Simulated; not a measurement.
# Molecular dynamics, with input and output: C2H4ClNSi (part 1 of 4)

System: C2H4ClNSi, SMILES N=C1[SiH2]C1Cl.
Method: RKS LDA/STO-3G.

It belongs to a series of runs on one base structure; here: dynamics from the last frame of an earlier run. Figures and captions count atoms from 1; the log counts them from 0 in places.

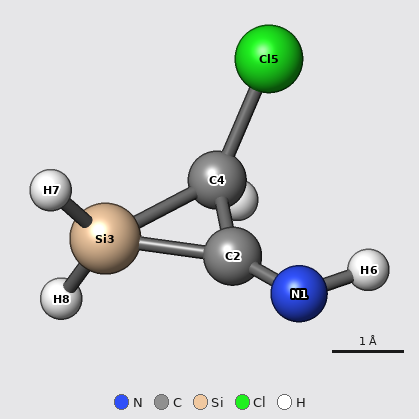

Fig. 1: The structure as given in the input (ball-and-stick view, seen at a tilt; atoms are numbered from 1 in the order of the input). Bond lengths as drawn: C–C 1.45 Å, C–Cl 1.88 Å, C–H 1.10 Å, C–N 1.28 Å, C–Si 1.83 to 1.91 Å, H–N 1.10 Å and H–Si 1.45 to 1.49 Å.

Results in brief:

| quantity | value |
| --- | --- |
| outcome | finished |
| mean temperature over the second half | 419 K |
| trajectory | 400 steps, 200 fs |
| ensemble | nve |
| temperature in the input | 500.0 K |
| time step | 0.5 fs |
| potential energy (last step) | −23647.4388 eV |
| mean-field energy (last step) | −23647.4388 eV |
| largest force (length of the vector) (last step) | 3.252 eV/Å |
| hardware | 1 thread of Arm Neoverse V1, 24 GiB of memory available, shared host |
| wall time | 9.7 min |
| peak memory | 0.078 GiB |

Notes:

So short a trajectory is not equilibrated.

The input:
```yaml
crystal:
  periodic: [false, false, false]
  atoms:
    - { symbol: "N", position_ang: [-0.845769, 1.202399, -1.554538] }
    - { symbol: C, position_ang: [-0.362795, 0.336904, -0.740897] }
    - { symbol: Si, position_ang: [0.854454, -0.993449, -0.435054] }
    - { symbol: C, position_ang: [-0.298383, 0.04823, 0.683614] }
    - { symbol: Cl, position_ang: [0.099162, 1.417871, 1.912811] }
    - { symbol: H, position_ang: [-1.60503, 1.808659, -1.033588] }
    - { symbol: H, position_ang: [2.266307, -0.688648, -0.487654] }
    - { symbol: H, position_ang: [0.323066, -2.380954, -0.524795] }
    - { symbol: H, position_ang: [-1.204384, -0.456481, 1.063552] }
basis:
  gaussian: { orbitals: STO-3G }
hamiltonian:
  xc: lda
md:
  timestep: 0.5
  n_steps: 400
  ensemble: nve
  temperature: 500.0
  initial_velocities: maxwell_boltzmann
  seed: 147353
  masses: [{ species: H, mass: 2.014 }]
```

Launched with:
```bash
dft run input.yaml --threads 1 --pin off --max-ram 2048MiB --backend cpu --events-out ev --progress --plain --runs-dir out
```

The program's output:
```
Engine: dft, aarch64-unknown-linux-gnu
Functional definition: SPW92
  exchange = slater_x
  correlation = pw_c
511 factors; integrals over basis functions are off by at most 1.1e-5 eV
mean field evaluation 1: about -23644.9654 eV, gradient 2.7e1 eV
mean field evaluation 2: about -23632.6088 eV, gradient 7.0e1 eV
mean field evaluation 4: about -23647.4981 eV, gradient 5.7e0 eV
mean field evaluation 8: about -23647.4940 eV, gradient 1.1e-1 eV
mean field -23647.49408496 eV, -869.0293787750 hartree, gradient 4.7e-5 eV, S^2 0.000000; 0 other end points of the search recorded, 0 dependent functions left out
the calculation of the forces begins
reference -23647.49410591 eV, -869.0293795451 hartree; 27, 27 occupied and 10, 10 virtual orbitals, 511 factors
md step     0: t =     0.00 fs  T =   500.0 K  F+E_penalty+E_count = -23647.49408496 eV  E_kin = 0.452410 eV  conserved = -23647.04167496 eV  (24 SCF iters)
these checks for a lower state are left out or cut short: starts, cluster_reference, orbital_swaps, neighbouring_geometries, increment
511 factors; integrals over basis functions are off by at most 1.1e-5 eV
mean field evaluation 16: about -23647.6148 eV, gradient 5.8e-1 eV
mean field -23647.51566554 eV, -869.0301718467 hartree, gradient 1.5e-5 eV, S^2 0.000000; 0 other end points of the search recorded, 0 dependent functions left out
the calculation of the forces begins
reference -23647.51568651 eV, -869.0301726174 hartree; 27, 27 occupied and 10, 10 virtual orbitals, 511 factors
md step     1: t =     0.50 fs  T =   523.7 K  F+E_penalty+E_count = -23647.51566554 eV  E_kin = 0.473896 eV  conserved = -23647.04176976 eV  (29 SCF iters)
[... from here on the SCF iterations and repeated set-up lines of each step are left out, up to the last step ...]
md step     2: t =     1.00 fs  T =   537.4 K  F+E_penalty+E_count = -23647.52802771 eV  E_kin = 0.486254 eV  conserved = -23647.04177363 eV  (29 SCF iters)
md step     3: t =     1.50 fs  T =   540.9 K  F+E_penalty+E_count = -23647.53113559 eV  E_kin = 0.489456 eV  conserved = -23647.04167999 eV  (29 SCF iters)
md step     4: t =     2.00 fs  T =   536.0 K  F+E_penalty+E_count = -23647.52650242 eV  E_kin = 0.485004 eV  conserved = -23647.04149797 eV  (29 SCF iters)
md step     5: t =     2.50 fs  T =   525.8 K  F+E_penalty+E_count = -23647.51701875 eV  E_kin = 0.475761 eV  conserved = -23647.04125796 eV  (29 SCF iters)
md step     6: t =     3.00 fs  T =   514.4 K  F+E_penalty+E_count = -23647.50645163 eV  E_kin = 0.465440 eV  conserved = -23647.04101212 eV  (29 SCF iters)
md step     7: t =     3.50 fs  T =   506.0 K  F+E_penalty+E_count = -23647.49863505 eV  E_kin = 0.457814 eV  conserved = -23647.04082097 eV  (29 SCF iters)
md step     8: t =     4.00 fs  T =   503.7 K  F+E_penalty+E_count = -23647.49652957 eV  E_kin = 0.455795 eV  conserved = -23647.04073474 eV  (29 SCF iters)
md step     9: t =     4.50 fs  T =   509.1 K  F+E_penalty+E_count = -23647.50144337 eV  E_kin = 0.460667 eV  conserved = -23647.04077632 eV  (29 SCF iters)
md step    10: t =     5.00 fs  T =   521.4 K  F+E_penalty+E_count = -23647.51270016 eV  E_kin = 0.471771 eV  conserved = -23647.04092880 eV  (29 SCF iters)
md step    11: t =     5.50 fs  T =   538.0 K  F+E_penalty+E_count = -23647.52789611 eV  E_kin = 0.486752 eV  conserved = -23647.04114417 eV  (30 SCF iters)
md step    12: t =     6.00 fs  T =   555.1 K  F+E_penalty+E_count = -23647.54362833 eV  E_kin = 0.502265 eV  conserved = -23647.04136362 eV  (30 SCF iters)
md step    13: t =     6.50 fs  T =   569.0 K  F+E_penalty+E_count = -23647.55640367 eV  E_kin = 0.514866 eV  conserved = -23647.04153807 eV  (29 SCF iters)
md step    14: t =     7.00 fs  T =   576.7 K  F+E_penalty+E_count = -23647.56341500 eV  E_kin = 0.521777 eV  conserved = -23647.04163824 eV  (30 SCF iters)
md step    15: t =     7.50 fs  T =   576.2 K  F+E_penalty+E_count = -23647.56300051 eV  E_kin = 0.521341 eV  conserved = -23647.04165996 eV  (30 SCF iters)
md step    16: t =     8.00 fs  T =   567.1 K  F+E_penalty+E_count = -23647.55474265 eV  E_kin = 0.513127 eV  conserved = -23647.04161602 eV  (24 SCF iters)
md step    17: t =     8.50 fs  T =   550.1 K  F+E_penalty+E_count = -23647.53929733 eV  E_kin = 0.497771 eV  conserved = -23647.04152591 eV  (30 SCF iters)
md step    18: t =     9.00 fs  T =   526.8 K  F+E_penalty+E_count = -23647.51808065 eV  E_kin = 0.476674 eV  conserved = -23647.04140618 eV  (30 SCF iters)
md step    19: t =     9.50 fs  T =   499.2 K  F+E_penalty+E_count = -23647.49295114 eV  E_kin = 0.451665 eV  conserved = -23647.04128567 eV  (30 SCF iters)
md step    20: t =    10.00 fs  T =   469.4 K  F+E_penalty+E_count = -23647.46588718 eV  E_kin = 0.424716 eV  conserved = -23647.04117137 eV  (29 SCF iters)
md step    21: t =    10.50 fs  T =   439.6 K  F+E_penalty+E_count = -23647.43879936 eV  E_kin = 0.397729 eV  conserved = -23647.04107004 eV  (30 SCF iters)
md step    22: t =    11.00 fs  T =   411.6 K  F+E_penalty+E_count = -23647.41339756 eV  E_kin = 0.372412 eV  conserved = -23647.04098541 eV  (29 SCF iters)
md step    23: t =    11.50 fs  T =   387.0 K  F+E_penalty+E_count = -23647.39111548 eV  E_kin = 0.350195 eV  conserved = -23647.04092045 eV  (30 SCF iters)
md step    24: t =    12.00 fs  T =   367.1 K  F+E_penalty+E_count = -23647.37304992 eV  E_kin = 0.332170 eV  conserved = -23647.04087965 eV  (28 SCF iters)
md step    25: t =    12.50 fs  T =   352.6 K  F+E_penalty+E_count = -23647.35988296 eV  E_kin = 0.319013 eV  conserved = -23647.04087029 eV  (29 SCF iters)
md step    26: t =    13.00 fs  T =   343.6 K  F+E_penalty+E_count = -23647.35177880 eV  E_kin = 0.310880 eV  conserved = -23647.04089910 eV  (29 SCF iters)
md step    27: t =    13.50 fs  T =   339.7 K  F+E_penalty+E_count = -23647.34829335 eV  E_kin = 0.307325 eV  conserved = -23647.04096790 eV  (28 SCF iters)
md step    28: t =    14.00 fs  T =   339.6 K  F+E_penalty+E_count = -23647.34836433 eV  E_kin = 0.307296 eV  conserved = -23647.04106824 eV  (28 SCF iters)
md step    29: t =    14.50 fs  T =   341.8 K  F+E_penalty+E_count = -23647.35045771 eV  E_kin = 0.309278 eV  conserved = -23647.04117939 eV  (29 SCF iters)
md step    30: t =    15.00 fs  T =   344.4 K  F+E_penalty+E_count = -23647.35290100 eV  E_kin = 0.311631 eV  conserved = -23647.04127043 eV  (28 SCF iters)
md step    31: t =    15.50 fs  T =   346.0 K  F+E_penalty+E_count = -23647.35435362 eV  E_kin = 0.313043 eV  conserved = -23647.04131036 eV  (29 SCF iters)
md step    32: t =    16.00 fs  T =   345.9 K  F+E_penalty+E_count = -23647.35426397 eV  E_kin = 0.312982 eV  conserved = -23647.04128234 eV  (30 SCF iters)
md step    33: t =    16.50 fs  T =   344.7 K  F+E_penalty+E_count = -23647.35310770 eV  E_kin = 0.311913 eV  conserved = -23647.04119434 eV  (25 SCF iters)
md step    34: t =    17.00 fs  T =   343.9 K  F+E_penalty+E_count = -23647.35224542 eV  E_kin = 0.311164 eV  conserved = -23647.04108139 eV  (30 SCF iters)
md step    35: t =    17.50 fs  T =   345.2 K  F+E_penalty+E_count = -23647.35338118 eV  E_kin = 0.312388 eV  conserved = -23647.04099318 eV  (30 SCF iters)
md step    36: t =    18.00 fs  T =   350.2 K  F+E_penalty+E_count = -23647.35780980 eV  E_kin = 0.316838 eV  conserved = -23647.04097220 eV  (30 SCF iters)
md step    37: t =    18.50 fs  T =   358.9 K  F+E_penalty+E_count = -23647.36578001 eV  E_kin = 0.324747 eV  conserved = -23647.04103252 eV  (30 SCF iters)
md step    38: t =    19.00 fs  T =   370.4 K  F+E_penalty+E_count = -23647.37628005 eV  E_kin = 0.335125 eV  conserved = -23647.04115532 eV  (30 SCF iters)
md step    39: t =    19.50 fs  T =   382.4 K  F+E_penalty+E_count = -23647.38733934 eV  E_kin = 0.346044 eV  conserved = -23647.04129537 eV  (30 SCF iters)
md step    40: t =    20.00 fs  T =   392.7 K  F+E_penalty+E_count = -23647.39670988 eV  E_kin = 0.355306 eV  conserved = -23647.04140378 eV  (29 SCF iters)
md step    41: t =    20.50 fs  T =   399.2 K  F+E_penalty+E_count = -23647.40261783 eV  E_kin = 0.361172 eV  conserved = -23647.04144572 eV  (29 SCF iters)
md step    42: t =    21.00 fs  T =   401.1 K  F+E_penalty+E_count = -23647.40430974 eV  E_kin = 0.362900 eV  conserved = -23647.04141006 eV  (30 SCF iters)
md step    43: t =    21.50 fs  T =   398.9 K  F+E_penalty+E_count = -23647.40224781 eV  E_kin = 0.360941 eV  conserved = -23647.04130668 eV  (30 SCF iters)
md step    44: t =    22.00 fs  T =   394.3 K  F+E_penalty+E_count = -23647.39796940 eV  E_kin = 0.356809 eV  conserved = -23647.04116009 eV  (29 SCF iters)
md step    45: t =    22.50 fs  T =   389.8 K  F+E_penalty+E_count = -23647.39371881 eV  E_kin = 0.352711 eV  conserved = -23647.04100733 eV  (30 SCF iters)
md step    46: t =    23.00 fs  T =   388.0 K  F+E_penalty+E_count = -23647.39194527 eV  E_kin = 0.351080 eV  conserved = -23647.04086564 eV  (29 SCF iters)
md step    47: t =    23.50 fs  T =   391.4 K  F+E_penalty+E_count = -23647.39487018 eV  E_kin = 0.354105 eV  conserved = -23647.04076520 eV  (30 SCF iters)
md step    48: t =    24.00 fs  T =   401.6 K  F+E_penalty+E_count = -23647.40407367 eV  E_kin = 0.363352 eV  conserved = -23647.04072198 eV  (30 SCF iters)
md step    49: t =    24.50 fs  T =   419.4 K  F+E_penalty+E_count = -23647.42023777 eV  E_kin = 0.379494 eV  conserved = -23647.04074361 eV  (30 SCF iters)
md step    50: t =    25.00 fs  T =   444.5 K  F+E_penalty+E_count = -23647.44302229 eV  E_kin = 0.402194 eV  conserved = -23647.04082844 eV  (25 SCF iters)
md step    51: t =    25.50 fs  T =   475.4 K  F+E_penalty+E_count = -23647.47108075 eV  E_kin = 0.430113 eV  conserved = -23647.04096734 eV  (30 SCF iters)
md step    52: t =    26.00 fs  T =   509.6 K  F+E_penalty+E_count = -23647.50219931 eV  E_kin = 0.461053 eV  conserved = -23647.04114653 eV  (30 SCF iters)
md step    53: t =    26.50 fs  T =   544.0 K  F+E_penalty+E_count = -23647.53352982 eV  E_kin = 0.492184 eV  conserved = -23647.04134555 eV  (29 SCF iters)
md step    54: t =    27.00 fs  T =   575.1 K  F+E_penalty+E_count = -23647.56190732 eV  E_kin = 0.520365 eV  conserved = -23647.04154202 eV  (30 SCF iters)
md step    55: t =    27.50 fs  T =   599.6 K  F+E_penalty+E_count = -23647.58422072 eV  E_kin = 0.542511 eV  conserved = -23647.04170991 eV  (30 SCF iters)
md step    56: t =    28.00 fs  T =   614.5 K  F+E_penalty+E_count = -23647.59782946 eV  E_kin = 0.556007 eV  conserved = -23647.04182204 eV  (29 SCF iters)
md step    57: t =    28.50 fs  T =   618.0 K  F+E_penalty+E_count = -23647.60099431 eV  E_kin = 0.559142 eV  conserved = -23647.04185230 eV  (29 SCF iters)
md step    58: t =    29.00 fs  T =   609.5 K  F+E_penalty+E_count = -23647.59327469 eV  E_kin = 0.551492 eV  conserved = -23647.04178310 eV  (29 SCF iters)
md step    59: t =    29.50 fs  T =   590.4 K  F+E_penalty+E_count = -23647.57579810 eV  E_kin = 0.534187 eV  conserved = -23647.04161138 eV  (29 SCF iters)
md step    60: t =    30.00 fs  T =   563.6 K  F+E_penalty+E_count = -23647.55128914 eV  E_kin = 0.509934 eV  conserved = -23647.04135519 eV  (29 SCF iters)
md step    61: t =    30.50 fs  T =   533.5 K  F+E_penalty+E_count = -23647.52375132 eV  E_kin = 0.482690 eV  conserved = -23647.04106112 eV  (29 SCF iters)
md step    62: t =    31.00 fs  T =   505.0 K  F+E_penalty+E_count = -23647.49774861 eV  E_kin = 0.456955 eV  conserved = -23647.04079402 eV  (29 SCF iters)
md step    63: t =    31.50 fs  T =   482.7 K  F+E_penalty+E_count = -23647.47740167 eV  E_kin = 0.436780 eV  conserved = -23647.04062180 eV  (29 SCF iters)
md step    64: t =    32.00 fs  T =   469.4 K  F+E_penalty+E_count = -23647.46535483 eV  E_kin = 0.424763 eV  conserved = -23647.04059160 eV  (29 SCF iters)
md step    65: t =    32.50 fs  T =   465.7 K  F+E_penalty+E_count = -23647.46207003 eV  E_kin = 0.421361 eV  conserved = -23647.04070938 eV  (29 SCF iters)
md step    66: t =    33.00 fs  T =   469.5 K  F+E_penalty+E_count = -23647.46573557 eV  E_kin = 0.424799 eV  conserved = -23647.04093615 eV  (29 SCF iters)
md step    67: t =    33.50 fs  T =   477.0 K  F+E_penalty+E_count = -23647.47284839 eV  E_kin = 0.431644 eV  conserved = -23647.04120426 eV  (29 SCF iters)
md step    68: t =    34.00 fs  T =   483.9 K  F+E_penalty+E_count = -23647.47925038 eV  E_kin = 0.437811 eV  conserved = -23647.04143952 eV  (25 SCF iters)
md step    69: t =    34.50 fs  T =   485.9 K  F+E_penalty+E_count = -23647.48125486 eV  E_kin = 0.439668 eV  conserved = -23647.04158683 eV  (30 SCF iters)
md step    70: t =    35.00 fs  T =   480.6 K  F+E_penalty+E_count = -23647.47650357 eV  E_kin = 0.434881 eV  conserved = -23647.04162250 eV  (30 SCF iters)
md step    71: t =    35.50 fs  T =   467.3 K  F+E_penalty+E_count = -23647.46436082 eV  E_kin = 0.422809 eV  conserved = -23647.04155136 eV  (30 SCF iters)
md step    72: t =    36.00 fs  T =   447.0 K  F+E_penalty+E_count = -23647.44584827 eV  E_kin = 0.404447 eV  conserved = -23647.04140125 eV  (30 SCF iters)
md step    73: t =    36.50 fs  T =   422.2 K  F+E_penalty+E_count = -23647.42323422 eV  E_kin = 0.382024 eV  conserved = -23647.04121011 eV  (29 SCF iters)
md step    74: t =    37.00 fs  T =   396.1 K  F+E_penalty+E_count = -23647.39945581 eV  E_kin = 0.358440 eV  conserved = -23647.04101597 eV  (29 SCF iters)
md step    75: t =    37.50 fs  T =   372.1 K  F+E_penalty+E_count = -23647.37752804 eV  E_kin = 0.336678 eV  conserved = -23647.04084973 eV  (29 SCF iters)
md step    76: t =    38.00 fs  T =   352.9 K  F+E_penalty+E_count = -23647.36005168 eV  E_kin = 0.319320 eV  conserved = -23647.04073152 eV  (29 SCF iters)
md step    77: t =    38.50 fs  T =   340.6 K  F+E_penalty+E_count = -23647.34888050 eV  E_kin = 0.308209 eV  conserved = -23647.04067195 eV  (29 SCF iters)
md step    78: t =    39.00 fs  T =   336.3 K  F+E_penalty+E_count = -23647.34495598 eV  E_kin = 0.304286 eV  conserved = -23647.04067021 eV  (29 SCF iters)
md step    79: t =    39.50 fs  T =   339.9 K  F+E_penalty+E_count = -23647.34830217 eV  E_kin = 0.307583 eV  conserved = -23647.04071938 eV  (29 SCF iters)
md step    80: t =    40.00 fs  T =   350.7 K  F+E_penalty+E_count = -23647.35813413 eV  E_kin = 0.317327 eV  conserved = -23647.04080745 eV  (28 SCF iters)
md step    81: t =    40.50 fs  T =   367.1 K  F+E_penalty+E_count = -23647.37304690 eV  E_kin = 0.332127 eV  conserved = -23647.04092006 eV  (28 SCF iters)
md step    82: t =    41.00 fs  T =   387.0 K  F+E_penalty+E_count = -23647.39124890 eV  E_kin = 0.350207 eV  conserved = -23647.04104149 eV  (28 SCF iters)
md step    83: t =    41.50 fs  T =   408.5 K  F+E_penalty+E_count = -23647.41081865 eV  E_kin = 0.369664 eV  conserved = -23647.04115506 eV  (29 SCF iters)
md step    84: t =    42.00 fs  T =   429.6 K  F+E_penalty+E_count = -23647.42997039 eV  E_kin = 0.388725 eV  conserved = -23647.04124556 eV  (29 SCF iters)
md step    85: t =    42.50 fs  T =   448.7 K  F+E_penalty+E_count = -23647.44730246 eV  E_kin = 0.406002 eV  conserved = -23647.04130009 eV  (29 SCF iters)
md step    86: t =    43.00 fs  T =   464.9 K  F+E_penalty+E_count = -23647.46199538 eV  E_kin = 0.420683 eV  conserved = -23647.04131219 eV  (25 SCF iters)
md step    87: t =    43.50 fs  T =   478.1 K  F+E_penalty+E_count = -23647.47390305 eV  E_kin = 0.432617 eV  conserved = -23647.04128612 eV  (29 SCF iters)
md step    88: t =    44.00 fs  T =   488.8 K  F+E_penalty+E_count = -23647.48347960 eV  E_kin = 0.442243 eV  conserved = -23647.04123671 eV  (30 SCF iters)
md step    89: t =    44.50 fs  T =   497.7 K  F+E_penalty+E_count = -23647.49152931 eV  E_kin = 0.450340 eV  conserved = -23647.04118974 eV  (29 SCF iters)
md step    90: t =    45.00 fs  T =   505.8 K  F+E_penalty+E_count = -23647.49881743 eV  E_kin = 0.457647 eV  conserved = -23647.04117007 eV  (29 SCF iters)
```
